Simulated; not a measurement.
# SiH$_{2}$Cl$_{2}$O: nudged elastic band

System: SiH$_{2}$Cl$_{2}$O.
Method: RKS B3LYP/def2-SVP.

It belongs to a series of runs on one base structure; here: band between the two ends.

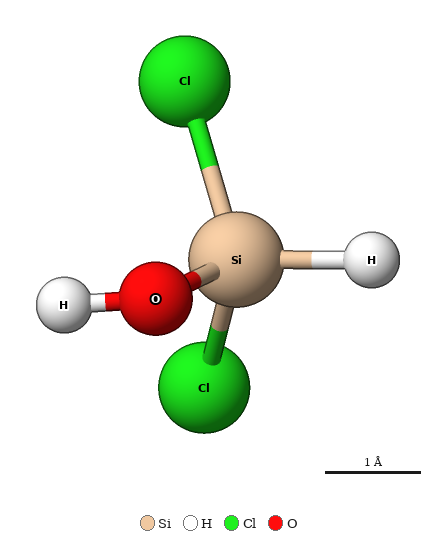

Figure 1. The starting structure (ball-and-stick view, seen at a tilt). Bond lengths as drawn: Cl–Si 2.07 Å, H–O 0.97 Å, H–Si 1.47 Å and O–Si 1.64 Å.

Input file
```yaml
crystal:
  periodic: [false, false, false]
  atoms:
    - { symbol: Si, position_ang: [0.074925, 0.020614, 0.42918] }
    - { symbol: H, position_ang: [-0.091074, 0.414499, 1.836004] }
    - { symbol: Cl, position_ang: [2.078531, -0.274086, 0.005179] }
    - { symbol: Cl, position_ang: [-0.61303, 1.52636, -0.812333] }
    - { symbol: O, position_ang: [-0.782641, -1.365865, 0.211749] }
    - { symbol: H, position_ang: [-0.780011, -1.790823, -0.655177] }
basis:
  gaussian: { orbitals: def2-SVP }
hamiltonian:
  xc: b3lyp
neb:
  order_check: false
  images: 5
  f_tol: 0.05
  max_iterations: 60
  final_atoms:
    - { symbol: Si, position_ang: [-1.10665454, 0.02330079, 0.17499835] }
    - { symbol: H, position_ang: [1.73108263, 0.43689227, 2.22013603] }
    - { symbol: Cl, position_ang: [2.23793401, -0.09925092, 1.15952798] }
    - { symbol: Cl, position_ang: [-1.06986506, 1.58599153, -1.24563393] }
    - { symbol: O, position_ang: [-0.96438096, -1.27649498, -0.86588189] }
    - { symbol: H, position_ang: [-0.94141607, -2.13973968, -0.42854455] }
  initial_path:
    images:
      - { positions_ang: [[0.074925, 0.020614, 0.42918], [-0.091074, 0.414499, 1.836004], [2.078531, -0.274086, 0.005179], [-0.61303, 1.52636, -0.812333], [-0.782641, -1.365865, 0.211749], [-0.780011, -1.790823, -0.655177]] }
      - { positions_ang: [[0.05655442, 0.01123868, 0.28372496], [0.11184789, 0.29462183, 1.74903494], [2.12357936, -0.18033827, 0.26265667], [-0.70476689, 1.58510601, -0.83861971], [-0.76154034, -1.37656656, -0.05523136], [-0.93897444, -1.80336269, -0.3869635]] }
      - { positions_ang: [[0.03818385, 0.00186336, 0.13826991], [0.31476978, 0.17474467, 1.66206588], [2.16862771, -0.08659054, 0.52013434], [-0.79650378, 1.64385203, -0.86490642], [-0.74043968, -1.38726812, -0.32221172], [-1.09793789, -1.81590239, -0.11874999]] }
      - { positions_ang: [[0.01981327, -0.00751197, -0.00718513], [0.51769167, 0.0548675, 1.57509682], [2.21367607, 0.00715719, 0.77761202], [-0.88824067, 1.70259804, -0.89119313], [-0.71933901, -1.39796968, -0.58919208], [-1.25690133, -1.82844208, 0.14946351]] }
      - { positions_ang: [[-0.355676, 0.00275895, 0.0535427], [0.92215532, 0.18220909, 1.79010989], [2.22176205, -0.02831218, 0.90491734], [-0.94878213, 1.6637292, -1.00934007], [-0.80101966, -1.35747812, -0.68142202], [-1.15173958, -1.93220795, -0.04320584]] }
      - { positions_ang: [[-0.73116527, 0.01302987, 0.11427053], [1.32661897, 0.30955068, 2.00512296], [2.22984803, -0.06378155, 1.03222266], [-1.0093236, 1.62486036, -1.127487], [-0.88270031, -1.31698655, -0.77365195], [-1.04657783, -2.03597382, -0.2358752]] }
      - { positions_ang: [[-1.10665454, 0.02330079, 0.17499835], [1.73108263, 0.43689227, 2.22013603], [2.23793401, -0.09925092, 1.15952798], [-1.06986506, 1.58599153, -1.24563393], [-0.96438096, -1.27649498, -0.86588189], [-0.94141607, -2.13973968, -0.42854455]] }
```

Hardware: 1 thread of Arm Neoverse V1, 24 GiB of memory available, shared host.

Run as:
```bash
dft run input.yaml --threads 1 --pin off --max-ram 2048MiB --backend cpu --events-out ev --progress --plain --runs-dir out
```

Log
```
Engine: dft, aarch64-unknown-linux-gnu
Functional definition: B3LYP
  parameter a0 = 0.2
  parameter ax = 0.72
  parameter ac = 0.81
  exchange = (1 - a0 - ax)*slater_x + ax*b88_x + a0*exact_x
  correlation = (1 - ac)*vwn_rpa_c + ac*lyp_c
765 factors; integrals over basis functions are off by at most 3.6e-4 eV
mean field evaluation 1: about -34991.4313 eV, gradient 5.0e1 eV
mean field evaluation 2: about -34980.9225 eV, gradient 8.9e1 eV
mean field evaluation 4: about -34995.6861 eV, gradient 2.6e0 eV
mean field evaluation 8: about -34995.7005 eV, gradient 1.5e-2 eV
mean field -34995.70054015 eV, -1286.0682739127 hartree, gradient 2.0e-5 eV, S^2 0.000000; 0 other end points of the search recorded, 0 dependent functions left out
the calculation of the forces begins
reference -34995.70074968 eV, -1286.0682816129 hartree; 29, 29 occupied and 49, 49 virtual orbitals, 765 factors
769 factors; integrals over basis functions are off by at most 1.0e-3 eV
mean field evaluation 16: about -34961.0815 eV, gradient 1.2e2 eV
mean field -34993.46209834 eV, -1285.9860126935 hartree, gradient 3.7e-5 eV, S^2 0.000000; 0 other end points of the search recorded, 0 dependent functions left out
[... from here on the field's lines of each further geometry are left out, up to the last ...]
NEB iter   1: max|band force component| = 7.904e1 eV/Å  barrier→ = 12.7233 eV  barrier← = 10.4848 eV  Δτ_max = 0.2000 Å  (170 SCF iters)
NEB iter   2: max|band force component| = 2.453e1 eV/Å  barrier→ = 3.6439 eV  barrier← = 1.4054 eV  Δτ_max = 0.2000 Å  (142 SCF iters)
NEB iter   3: max|band force component| = 1.566e1 eV/Å  barrier→ = 2.6588 eV  barrier← = 0.4203 eV  Δτ_max = 0.1963 Å  (139 SCF iters)
NEB iter   4: max|band force component| = 6.039e0 eV/Å  barrier→ = 3.1869 eV  barrier← = 0.9485 eV  Δτ_max = 0.1215 Å  (139 SCF iters)
NEB iter   5: max|band force component| = 2.441e0 eV/Å  barrier→ = 2.9404 eV  barrier← = 0.7020 eV  Δτ_max = 0.2000 Å  (134 SCF iters)
NEB iter   6: max|band force component| = 1.500e0 eV/Å  barrier→ = 2.8728 eV  barrier← = 0.6344 eV  Δτ_max = 0.1931 Å  (125 SCF iters)
NEB iter   7: max|band force component| = 1.980e0 eV/Å  barrier→ = 2.7485 eV  barrier← = 0.5101 eV  Δτ_max = 0.0999 Å  (134 SCF iters)
NEB iter   8: max|band force component| = 1.651e0 eV/Å  barrier→ = 2.5975 eV  barrier← = 0.3591 eV  Δτ_max = 0.0992 Å  (125 SCF iters)
NEB iter   9: max|band force component| = 8.509e-1 eV/Å  barrier→ = 2.4928 eV  barrier← = 0.2544 eV  Δτ_max = 0.0898 Å  (120 SCF iters)
NEB iter  10: max|band force component| = 1.549e0 eV/Å  barrier→ = 2.6318 eV  barrier← = 0.3933 eV  CI = image 3  Δτ_max = 0.0976 Å  (128 SCF iters)
NEB iter  11: max|band force component| = 8.215e-1 eV/Å  barrier→ = 2.8367 eV  barrier← = 0.5983 eV  CI = image 3  Δτ_max = 0.0799 Å  (124 SCF iters)
NEB iter  12: max|band force component| = 2.692e-1 eV/Å  barrier→ = 2.8927 eV  barrier← = 0.6542 eV  CI = image 3  Δτ_max = 0.1915 Å  (124 SCF iters)
NEB iter  13: max|band force component| = 1.966e0 eV/Å  barrier→ = 2.8917 eV  barrier← = 0.6532 eV  CI = image 3  Δτ_max = 0.0986 Å  (123 SCF iters)
NEB iter  14: max|band force component| = 5.517e-1 eV/Å  barrier→ = 2.8908 eV  barrier← = 0.6523 eV  CI = image 3  Δτ_max = 0.0766 Å  (119 SCF iters)
NEB iter  15: max|band force component| = 4.102e-1 eV/Å  barrier→ = 2.8906 eV  barrier← = 0.6522 eV  CI = image 3  Δτ_max = 0.0320 Å  (117 SCF iters)
NEB iter  16: max|band force component| = 1.803e-1 eV/Å  barrier→ = 2.8906 eV  barrier← = 0.6522 eV  CI = image 3  Δτ_max = 0.0479 Å  (106 SCF iters)
NEB iter  17: max|band force component| = 1.966e-1 eV/Å  barrier→ = 2.8906 eV  barrier← = 0.6522 eV  CI = image 3  Δτ_max = 0.0183 Å  (99 SCF iters)
the calculation of the forces begins
reference -34993.43709197 eV, -1285.9850937262 hartree; 29, 29 occupied and 49, 49 virtual orbitals, 769 factors
766 factors; integrals over basis functions are off by at most 1.1e-3 eV
mean field evaluation 672: about -34992.8099 eV, gradient 2.4e-4 eV
mean field -34992.80992915 eV, -1285.9620459178 hartree, gradient 1.4e-5 eV, S^2 0.000000; 1 other end points of the search recorded, 0 dependent functions left out
the calculation of the forces begins
reference -34992.81014210 eV, -1285.9620537436 hartree; 29, 29 occupied and 49, 49 virtual orbitals, 766 factors
NEB iter  18: max|band force component| = 4.721e-2 eV/Å  barrier→ = 2.8906 eV  barrier← = 0.6522 eV  CI = image 3  Δτ_max = 0.0000 Å  (223 SCF iters)
```

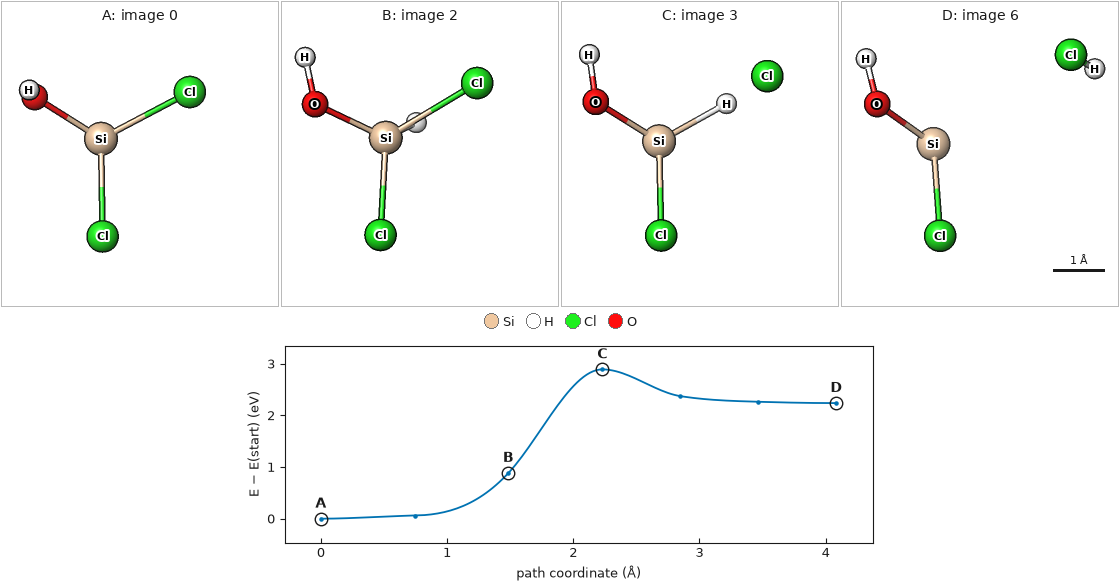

Figure 2. Images of the last band (counted from 0; ball-and-stick, seen on its broad side) above the energy along the path; the line is a cubic interpolation that uses the forces. The highest image is number 3, 2.891 eV above the start and 0.652 eV above the end (the climbing image); the end lies 2.238 eV above the start. The path is 4.08 Å long. The band converged in 18 iterations.

```
Total energy: -34992.81014210 eV, -1285.9620537436 hartree
Atom 0 at    -0.475803     0.149149     0.343656 Å, force    -0.000663    -0.000136    -0.001318 eV/Å
Atom 1 at     0.668332     0.158010     1.465004 Å, force    -0.000437     0.000131    -0.000349 eV/Å
Atom 2 at     2.116662    -0.182659     0.728736 Å, force     0.000645    -0.000206     0.000099 eV/Å
Atom 3 at    -0.676351     1.672770    -1.029515 Å, force     0.000036    -0.000808     0.000829 eV/Å
Atom 4 at    -0.929373    -1.209616    -0.473340 Å, force     0.000525     0.000649     0.001079 eV/Å
Atom 5 at    -0.816767    -2.056956    -0.019940 Å, force    -0.000106     0.000369    -0.000341 eV/Å
Dipole moment:    -0.481460    -0.290928     0.250047 e Å
this run last wrote the band of iteration 18 to [file]
```

The last band as extended XYZ (Å, eV, eV/Å)
```
6
Properties=species:S:1:pos:R:3:forces:R:3 image=0 energy=-34995.70054
Si    0.0749    0.0206    0.4292    0.0036   0.0129   0.0084
H    -0.0911    0.4145    1.8360    0.0018   0.0037   0.0007
Cl    2.0785   -0.2741    0.0052   -0.0015   0.0002  -0.0011
Cl   -0.6130    1.5264   -0.8123    0.0016  -0.0102   0.0022
O    -0.7826   -1.3659    0.2117   -0.0025  -0.0072  -0.0089
H    -0.7800   -1.7908   -0.6552   -0.0030   0.0006  -0.0014
6
Properties=species:S:1:pos:R:3:forces:R:3 image=1 energy=-34995.63982
Si    0.0191    0.0635    0.3512    0.0091  -0.0013   0.0075
H    -0.1197    0.3455    1.7911   -0.0464   0.0215   0.0114
Cl    2.0105   -0.3855   -0.0030   -0.0083  -0.0186  -0.0382
Cl   -0.5368    1.7391   -0.7058    0.0184   0.0024   0.0082
O    -0.9380   -1.1788   -0.1510   -0.0015  -0.0040   0.0300
H    -0.5484   -2.0532   -0.2680    0.0288   0.0000  -0.0189
6
Properties=species:S:1:pos:R:3:forces:R:3 image=2 energy=-34994.81507
Si   -0.0633    0.0791    0.2710    1.7077  -0.2641  -0.3660
H     0.2336    0.2257    1.6815   -1.8656   0.4037   0.8933
Cl    2.0768   -0.2209    0.4011   -0.1896  -0.1407  -1.2585
Cl   -0.6570    1.6760   -0.8867    0.1751  -0.0971   0.3578
O    -0.9074   -1.1688   -0.4032    0.1089   0.1191   0.3465
H    -0.7960   -2.0604   -0.0492    0.0635  -0.0209   0.0268
6
Properties=species:S:1:pos:R:3:forces:R:3 image=3 energy=-34992.80993
Si   -0.4758    0.1491    0.3437   -0.0007  -0.0001  -0.0013
H     0.6683    0.1580    1.4650   -0.0004   0.0001  -0.0003
Cl    2.1167   -0.1827    0.7287    0.0006  -0.0002   0.0001
Cl   -0.6764    1.6728   -1.0295    0.0000  -0.0008   0.0008
O    -0.9294   -1.2096   -0.4733    0.0005   0.0006   0.0011
H    -0.8168   -2.0570   -0.0199   -0.0001   0.0004  -0.0003
6
Properties=species:S:1:pos:R:3:forces:R:3 image=4 energy=-34993.32750
Si   -0.8311    0.1470    0.3401   -0.2436   0.0094   0.0000
H     1.0418    0.1331    1.5183    0.2919  -0.0168   0.0251
Cl    2.2212   -0.1153    0.9810    0.0812   0.0123   0.1558
Cl   -0.8024    1.6479   -1.1200   -0.0666  -0.0175  -0.0782
O    -0.9061   -1.2250   -0.5981   -0.0091  -0.0011  -0.0714
H    -0.8367   -2.0569   -0.1068   -0.0537   0.0138  -0.0313
6
Properties=species:S:1:pos:R:3:forces:R:3 image=5 energy=-34993.43686
Si   -0.9729    0.0948    0.2419   -0.0103  -0.0032  -0.0007
H     1.3422    0.2553    1.8777    0.0423   0.0127   0.0397
Cl    2.3452   -0.0834    1.1352    0.0195  -0.0040   0.0148
Cl   -0.9765    1.6092   -1.2187   -0.0259  -0.0067  -0.0189
O    -0.9512   -1.2491   -0.7449   -0.0022  -0.0433  -0.0056
H    -0.9000   -2.0961   -0.2765   -0.0234   0.0446  -0.0292
6
Properties=species:S:1:pos:R:3:forces:R:3 image=6 energy=-34993.46210
Si   -1.1067    0.0233    0.1750   -0.0027  -0.0071  -0.0122
H     1.7311    0.4369    2.2201    0.0148  -0.0116  -0.0281
Cl    2.2379   -0.0993    1.1595   -0.0140   0.0151   0.0272
Cl   -1.0699    1.5860   -1.2456    0.0041  -0.0047   0.0083
O    -0.9644   -1.2765   -0.8659   -0.0005   0.0112   0.0005
H    -0.9414   -2.1397   -0.4285   -0.0017  -0.0029   0.0043
```

Key numbers

```json
{"quantity": "outcome", "value": "converged"}
{"quantity": "highest image above the start", "value": "2.891 eV"}
{"quantity": "highest image above the end", "value": "0.652 eV"}
{"quantity": "wall time", "value": "4.2 min"}
{"quantity": "peak memory", "value": "0.18 GiB"}
```

Notes

Whether the highest image is a saddle point, and of what order, was not checked.
